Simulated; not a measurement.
System: MgB4, space group Im-3m, 5 atoms in the cell.

Space group Im-3m (No. 229). a = 4.862 Å, b = 4.862 Å, c = 4.862 Å, α = 90.00°, β = 90.00°, γ = 90.00°
```json
{"atom": "Mg", "site": "2a", "symmetry": "m-3m", "x": "0.0000", "y": "0.0000", "z": "0.0000"}
{"atom": "B", "site": "8c", "symmetry": ".-3m", "x": "0.2500", "y": "0.2500", "z": "0.2500"}
```

Method: DFT PBE, scalar-relativistic, plane waves, PAW, no spin polarisation, 12×12×12 k mesh, Gaussian smearing of 0.1 eV.

Predict the main features of the band structure. The path is Γ–H–N–Γ–P–H|P–N.

A metal: 6 bands cross the Fermi level along this path. Bands cross the Fermi level on every line of the path. At N the nearest levels lie 2.46 eV below and 0.87 eV above the Fermi level.

The structure is an invented one, so it need not be a known or stable phase.

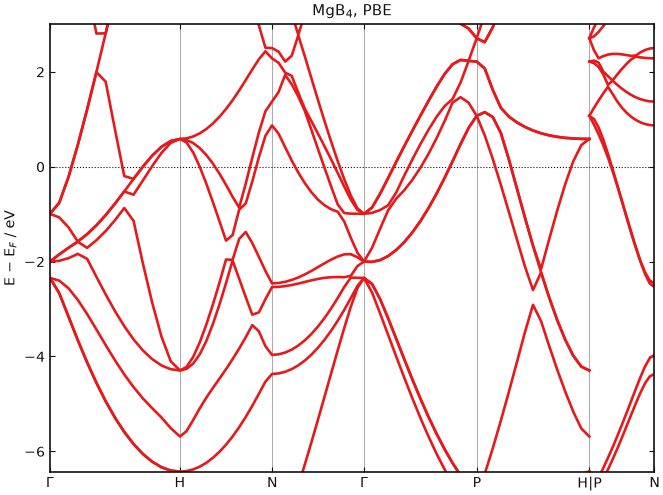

Band structure. Energies are counted from the Fermi level.

The PBE single point behind this (5 atoms in its input) needed 27 s (wall time) on one thread of Arm Neoverse V1, with a peak memory of 0.35 GiB. The host was shared with other jobs. The program was a development build.
